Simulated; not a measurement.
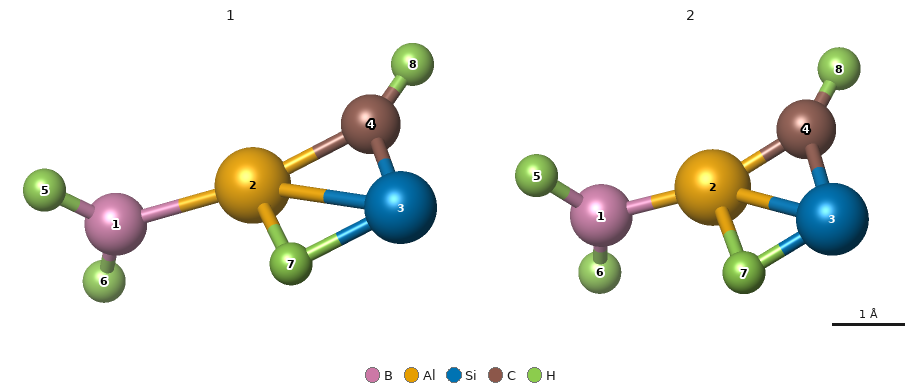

Two geometries of CH$_{4}$AlBSi, drawn at one scale. One is the start of a relaxation, the other its converged end. A ball-and-stick model, seen from a free direction.

All numbers below come from RKS PBE-D4/def2-SVP. (force threshold 0.03 eV/Å; at most 250 steps)

Q: Which one is relaxed?

A: Structure 1 is the relaxed one. The largest moves after the best rigid fit, 0.52 Å, are those of H5, H6 and H8. Largest moves by element: H 0.52 Å, Si 0.44 Å, B 0.39 Å, C 0.37 Å, Al 0.04 Å. Among the contacts that change: B1–Al2 1.702 → 2.090 Å, Al2–Si3 2.212 → 2.565 Å, Al2–C4 1.539 → 1.866 Å, Si3–H7 1.444 → 1.731 Å. Among the angles between lasting bonds that change: H5–B1–H6 130.6° → 117.3°, Si3–Al2–C4 56.6° → 44.2°, Al2–Si3–H7 55.5° → 43.8°. After 6 geometry steps the energy has fallen by 4.293 eV. The largest force component goes from 11 to 0.017 eV/Å. Cost: 12 s on 2 threads of Arm Neoverse V1 (shared host).
